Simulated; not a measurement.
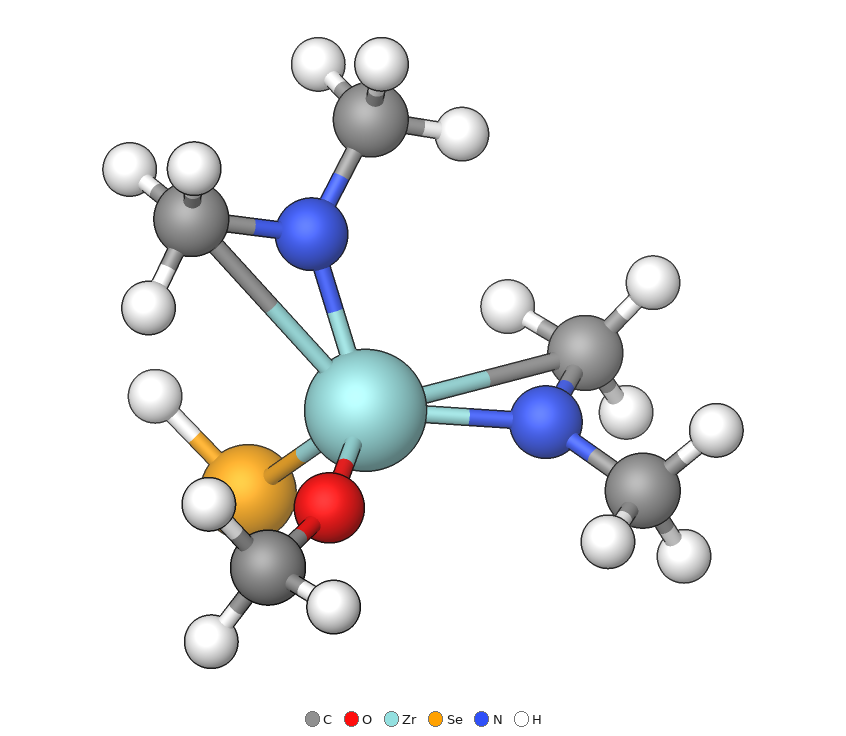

Charge 0, singlet. The geometry was computed by an optimisation with PBE0-D4/def2-TZVP. No frequency run is at hand to confirm it as a minimum. Properties computed with RKS PBE-D4/def2-TZVPP, core potentials on Zr.

Question: Give the HOMO energy (Kohn–Sham orbital) at this level.

Answer: −5.03 eV.

Question: Give the dispersion correction at this level.

Answer: −70.9 kJ/mol.

Question: Give the dipole moment at this level.

Answer: 3.47 D.

Question: What is the LUMO energy (Kohn–Sham orbital)?

Answer: −1.21 eV.

The PBE-D4/def2-TZVPP single point behind this (26 atoms in its input) took 50 s (wall time) on one NVIDIA H100 GPU, with 11 threads (processor not recorded). The program was a development build.
